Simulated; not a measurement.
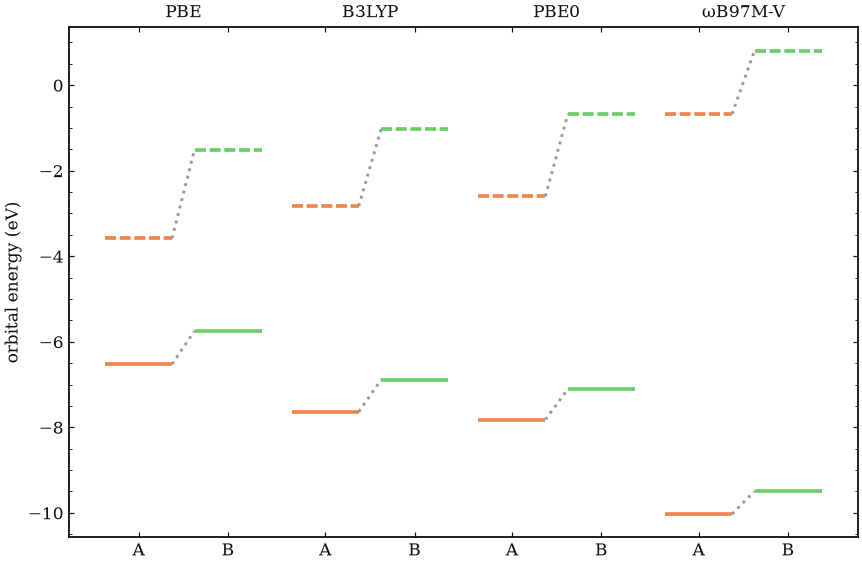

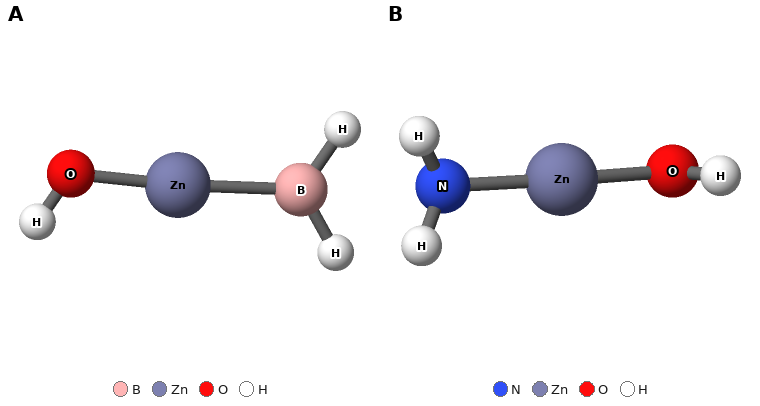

One change: A, ZnBH₃O (SMILES [BH2][Zn][OH]), becomes B, ZnNH₃O (SMILES [NH2][Zn][OH]). BH₂ on Zn is replaced by NH₂. HOMO (solid) and LUMO (dashed) computed in def2-TZVPP at PBE0-D4/def2-TZVP geometries, both minima by their frequencies, gas phase. Empty levels above zero depend strongly on the basis.

### What does the change do to HOMO and LUMO?

PBE: the HOMO rises by 0.78 eV, the LUMO rises by 2.07 eV, and the separation goes from 2.94 to 4.24 eV. B3LYP: the HOMO rises by 0.75 eV, the LUMO rises by 1.81 eV, and the separation goes from 4.81 to 5.87 eV. PBE0: the HOMO rises by 0.71 eV, the LUMO rises by 1.92 eV, and the separation goes from 5.22 to 6.43 eV. ωB97M-V: the HOMO rises by 0.54 eV, the LUMO rises by 1.48 eV, and the separation goes from 9.36 to 10.30 eV.

### Do the functionals agree on the effect?

They agree on the direction for both levels; the HOMO shift lies between 0.54 and 0.78 eV and the LUMO shift between 1.48 and 2.07 eV, while the separations themselves differ by up to 6.4 eV between functionals.
